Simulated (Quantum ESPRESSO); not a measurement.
## Ta4NiO11: band-structure run

The run: band-structure run of Ta4NiO11 (16 atoms in the cell). Method and program: Kohn-Sham DFT of a periodic cell, PBE, SG15 PBE 1.2 (Quantum ESPRESSO 7.5).

The structure was built on a prototype by a generator; it need not be a known phase. The run did not end well.

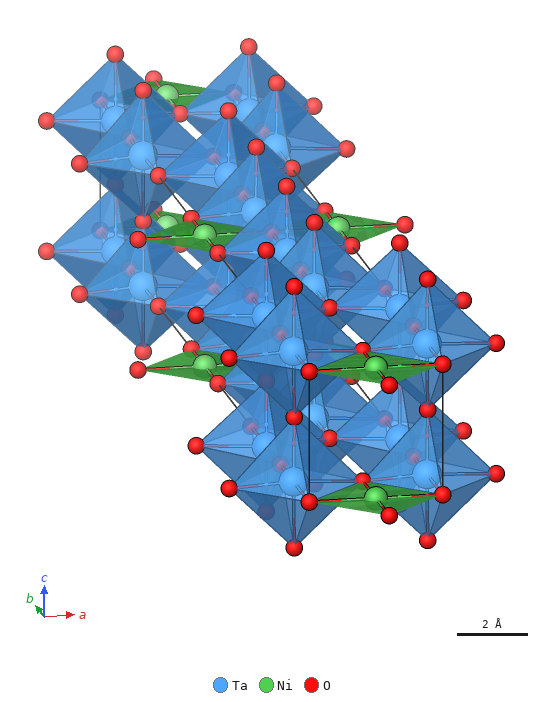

*The structure as given in the input (polyhedral view of the cell 2 times as large as that of the calculation, set on its symmetry axes, seen slightly off an axis; polyhedra are completed across the faces of the cell). An atom can appear more than once, as a periodic image.*

**Input file**
```
&CONTROL
  calculation = 'scf'
  prefix = 'pwscf'
  outdir = './tmp'
  pseudo_dir = './pseudo'
  tprnfor = .true.
  tstress = .true.
  disk_io = 'low'
/
&SYSTEM
  ibrav = 0
  celldm(1) = 8
  nat = 16
  ntyp = 3
  ecutwfc = 88
  nbnd = 123
  occupations = 'smearing'
  smearing = 'fd'
  degauss = 0.00367493
  nspin = 2
  starting_magnetization(1) = 0
  starting_magnetization(2) = 0.0556
  starting_magnetization(3) = 0
/
&ELECTRONS
  conv_thr = 3.2d-09
  electron_maxstep = 120
  mixing_beta = 0.3
/
ATOMIC_SPECIES
Ta   180.9479 Ta_ONCV_PBE-1.2.upf
Ni    58.6934 Ni_ONCV_PBE-1.2.upf
O     15.9990 O_ONCV_PBE-1.2.upf
CELL_PARAMETERS alat
  0.4617900109171  -3.5030160252683   0.0000000000000
  0.4617900109171   3.5030160252683   0.0000000000000
  0.0000000000000   0.0000000000000   0.9179108434604
ATOMIC_POSITIONS crystal
Ta     0.2043700000    0.7956300000    0.0000000000
Ta     0.9245100000    0.0754900000    0.0000000000
Ta     0.0754900000    0.9245100000    0.0000000000
Ta     0.7956300000    0.2043700000    0.0000000000
Ni     0.5000000000    0.5000000000    0.0000000000
O      0.1398700000    0.8601300000    0.0000000000
O      0.7210700000    0.2789300000    0.0000000000
O      0.4364500000    0.5635500000    0.0000000000
O      0.5635500000    0.4364500000    0.0000000000
O      0.0000000000    0.0000000000    0.0000000000
O      0.8601300000    0.1398700000    0.0000000000
O      0.2789300000    0.7210700000    0.0000000000
O      0.9279000000    0.0721000000    0.5000000000
O      0.0721000000    0.9279000000    0.5000000000
O      0.7943600000    0.2056400000    0.5000000000
O      0.2056400000    0.7943600000    0.5000000000
K_POINTS automatic
5 5 5 0 0 0
```

Launch command:
```bash
OMP_NUM_THREADS=1 mpirun -n 8 pw.x -nk 2 -in pw.in > pw.out
```

**Log**
```
This program is part of the open-source Quantum ESPRESSO suite
     for quantum simulation of materials; please cite
         "P. Giannozzi et al., J. Phys.:Condens. Matter 21 395502 (2009);
         "P. Giannozzi et al., J. Phys.:Condens. Matter 29 465901 (2017);
         "P. Giannozzi et al., J. Chem. Phys. 152 154105 (2020);
          URL
     in publications or presentations arising from this work. More details at

     Message from routine setup:
     using ibrav=0 with symmetry is DISCOURAGED, use correct ibrav instead

     K-points division:     npool     =       2
     Subspace diagonalization in iterative solution of the eigenvalue problem:
     a serial algorithm will be used

     --------------------
     sticks:   dense  smooth     PW     G-vecs:    dense   smooth      PW
     Min        1451    1451    421                42354    42354    6680
     Max        1452    1452    422                42355    42355    6681
     Sum        5805    5805   1685               169419   169419   26723

     Using Slab Decomposition

     bravais-lattice index     =            0
     lattice parameter (alat)  =       8.0000  a.u.
     unit-cell volume          =    1520.5024 (a.u.)^3
     number of atoms/cell      =           16
     number of atomic types    =            3
     number of electrons       =       192.00
     number of Kohn-Sham states=          123
     kinetic-energy cutoff     =      88.0000  Ry
     charge density cutoff     =     352.0000  Ry
     scf convergence threshold =      3.2E-09
     mixing beta               =       0.3000
     number of iterations used =            8  plain     mixing
     Exchange-correlation= PBE
                           (   1   4   3   4   0   0   0)

     celldm(1)=   8.000000  celldm(2)=   0.000000  celldm(3)=   0.000000
     celldm(4)=   0.000000  celldm(5)=   0.000000  celldm(6)=   0.000000

     crystal axes: (cart. coord. in units of alat)
               a(1) = (   0.461790  -3.503016   0.000000 )
               a(2) = (   0.461790   3.503016   0.000000 )
               a(3) = (   0.000000   0.000000   0.917911 )

     reciprocal axes: (cart. coord. in units 2 pi/alat)
               b(1) = (  1.082743 -0.142734  0.000000 )
               b(2) = (  1.082743  0.142734 -0.000000 )
               b(3) = ( -0.000000  0.000000  1.089430 )

     PseudoPot. # 1 for Ta read from file:
     Ta_ONCV_PBE-1.2.upf
     Pseudo is Norm-conserving, Zval = 27.0
     Generated using ONCVPSP code by D. R. Hamann
     Using radial grid of  602 points,  8 beta functions with:
                l(1) =   0
                l(2) =   0
                l(3) =   1
                l(4) =   1
                l(5) =   2
                l(6) =   2
                l(7) =   3
                l(8) =   3

     PseudoPot. # 2 for Ni read from file:
     Ni_ONCV_PBE-1.2.upf
     Pseudo is Norm-conserving, Zval = 18.0
     Generated using ONCVPSP code by D. R. Hamann
     Using radial grid of  602 points,  6 beta functions with:
                l(1) =   0
                l(2) =   0
                l(3) =   1
                l(4) =   1
                l(5) =   2
                l(6) =   2

     PseudoPot. # 3 for O  read from file:
     O_ONCV_PBE-1.2.upf
     Pseudo is Norm-conserving, Zval =  6.0
     Generated using ONCVPSP code by D. R. Hamann
     Using radial grid of  602 points,  4 beta functions with:
                l(1) =   0
                l(2) =   0
                l(3) =   1
                l(4) =   1

     atomic species   valence    mass     pseudopotential
     Ta               27.00   180.94790     Ta( 1.00)
     Ni               18.00    58.69340     Ni( 1.00)
     O                 6.00    15.99900     O ( 1.00)

     Starting magnetic structure
     atomic species   magnetization
     Ta              0.000
     Ni              0.056
     O               0.000

      8 Sym. Ops., with inversion, found

   Cartesian axes

     site n.     atom                  positions (alat units)
         1        Ta     tau(   1) = (   0.4617900   2.0711933   0.0000000  )
         2        Ta     tau(   2) = (   0.4617900  -2.9741307   0.0000000  )
         3        Ta     tau(   3) = (   0.4617900   2.9741307   0.0000000  )
         4        Ta     tau(   4) = (   0.4617900  -2.0711933   0.0000000  )
         5        Ni     tau(   5) = (   0.4617900   0.0000000   0.0000000  )
         6        O      tau(   6) = (   0.4617900   2.5230823   0.0000000  )
         7        O      tau(   7) = (   0.4617900  -1.5488235   0.0000000  )
         8        O      tau(   8) = (   0.4617900   0.4452333   0.0000000  )
         9        O      tau(   9) = (   0.4617900  -0.4452333   0.0000000  )
        10        O      tau(  10) = (   0.0000000   0.0000000   0.0000000  )
        11        O      tau(  11) = (   0.4617900  -2.5230823   0.0000000  )
        12        O      tau(  12) = (   0.4617900   1.5488235   0.0000000  )
        13        O      tau(  13) = (   0.4617900  -2.9978811   0.4589554  )
        14        O      tau(  14) = (   0.4617900   2.9978811   0.4589554  )
        15        O      tau(  15) = (   0.4617900  -2.0622956   0.4589554  )
        16        O      tau(  16) = (   0.4617900   2.0622956   0.4589554  )

     number of k points=    27  Fermi-Dirac smearing, width (Ry)=  0.0037
                       cart. coord. in units 2pi/alat
        k(    1) = (   0.0000000   0.0000000   0.0000000), wk =   0.0080000
        k(    2) = (   0.0000000   0.0000000   0.2178861), wk =   0.0160000
        k(    3) = (   0.0000000   0.0000000   0.4357722), wk =   0.0160000
        k(    4) = (   0.2165486   0.0285468   0.0000000), wk =   0.0320000
        k(    5) = (   0.2165486   0.0285468   0.2178861), wk =   0.0640000
        k(    6) = (   0.2165486   0.0285468   0.4357722), wk =   0.0640000
        k(    7) = (   0.4330973   0.0570937   0.0000000), wk =   0.0320000
        k(    8) = (   0.4330973   0.0570937   0.2178861), wk =   0.0640000
        k(    9) = (   0.4330973   0.0570937   0.4357722), wk =   0.0640000
        k(   10) = (   0.4330973   0.0000000   0.0000000), wk =   0.0160000
        k(   11) = (   0.4330973   0.0000000   0.2178861), wk =   0.0320000
        k(   12) = (   0.4330973   0.0000000   0.4357722), wk =   0.0320000
        k(   13) = (   0.6496459   0.0285468   0.0000000), wk =   0.0320000
        k(   14) = (   0.6496459   0.0285468   0.2178861), wk =   0.0640000
        k(   15) = (   0.6496459   0.0285468   0.4357722), wk =   0.0640000
        k(   16) = (  -0.2165486  -0.0856405   0.0000000), wk =   0.0320000
        k(   17) = (  -0.2165486  -0.0856405   0.2178861), wk =   0.0640000
        k(   18) = (  -0.2165486  -0.0856405   0.4357722), wk =   0.0640000
        k(   19) = (   0.0000000  -0.0570937   0.0000000), wk =   0.0160000
        k(   20) = (   0.0000000  -0.0570937   0.2178861), wk =   0.0320000
        k(   21) = (   0.0000000  -0.0570937   0.4357722), wk =   0.0320000
        k(   22) = (   0.8661946   0.0000000   0.0000000), wk =   0.0160000
        k(   23) = (   0.8661946   0.0000000   0.2178861), wk =   0.0320000
        k(   24) = (   0.8661946   0.0000000   0.4357722), wk =   0.0320000
        k(   25) = (  -0.0000000  -0.1141873   0.0000000), wk =   0.0160000
        k(   26) = (  -0.0000000  -0.1141873   0.2178861), wk =   0.0320000
        k(   27) = (   0.0000000  -0.1141873   0.4357722), wk =   0.0320000

     Dense  grid:   169419 G-vectors     FFT dimensions: ( 180, 180,  45)

     Generating pointlists ...
     new r_m :   0.1861 (alat units)  1.4885 (a.u.) for type    1
     new r_m :   0.1837 (alat units)  1.4693 (a.u.) for type    2
     new r_m :   0.1837 (alat units)  1.4693 (a.u.) for type    3

     Initial potential from superposition of free atoms

     starting charge     191.6006, renormalised to     192.0000
     Starting wfcs are random

     Self-consistent Calculation

     iteration #  1     ecut=    88.00 Ry     beta= 0.30
     Davidson diagonalization with overlap
     ethr =  1.00E-02,  avg # of iterations = 12.1

     total energy              =   -2646.77554917 Ry
     estimated scf accuracy    <       6.23703646 Ry

     total magnetization       =     0.40 Bohr mag/cell
     absolute magnetization    =     0.46 Bohr mag/cell

     iteration #  2     ecut=    88.00 Ry     beta= 0.30
     Davidson diagonalization with overlap
     ethr =  3.25E-03,  avg # of iterations =  2.0

     total energy              =   -2647.76412813 Ry
     estimated scf accuracy    <       0.22731108 Ry

     total magnetization       =     0.40 Bohr mag/cell
     absolute magnetization    =     0.45 Bohr mag/cell

     iteration #  3     ecut=    88.00 Ry     beta= 0.30
     Davidson diagonalization with overlap
     ethr =  1.18E-04,  avg # of iterations =  7.6

     total energy              =   -2647.78672366 Ry
     estimated scf accuracy    <       0.09856667 Ry

     total magnetization       =     0.43 Bohr mag/cell
     absolute magnetization    =     0.50 Bohr mag/cell

     iteration #  4     ecut=    88.00 Ry     beta= 0.30
     Davidson diagonalization with overlap
     ethr =  5.13E-05,  avg # of iterations =  3.1

     total energy              =   -2647.78674998 Ry
     estimated scf accuracy    <       0.04417731 Ry

     total magnetization       =     0.42 Bohr mag/cell
     absolute magnetization    =     0.48 Bohr mag/cell

     iteration #  5     ecut=    88.00 Ry     beta= 0.30
     Davidson diagonalization with overlap
     ethr =  2.30E-05,  avg # of iterations =  2.0

     total energy              =   -2647.78940495 Ry
     estimated scf accuracy    <       0.00447182 Ry

     total magnetization       =     0.45 Bohr mag/cell
     absolute magnetization    =     0.49 Bohr mag/cell

     iteration #  6     ecut=    88.00 Ry     beta= 0.30
     Davidson diagonalization with overlap
     ethr =  2.33E-06,  avg # of iterations =  7.6

     total energy              =   -2647.78994111 Ry
     estimated scf accuracy    <       0.00080957 Ry

     total magnetization       =     0.44 Bohr mag/cell
     absolute magnetization    =     0.48 Bohr mag/cell

     iteration #  7     ecut=    88.00 Ry     beta= 0.30
     Davidson diagonalization with overlap
```

**Outcome**

| quantity | value |
| --- | --- |
| outcome | stopped at the time limit |
| space group (tolerance 0.01 Å) | Cmmm (65) |
| hardware | 8 threads of Intel Xeon (Granite Rapids), 32 GiB of memory available, shared host |
| wall time | 9.5 min |
| peak memory | 0.72 GiB |

**Diagnosis**

The run was cut off by its time limit, so the output is incomplete.
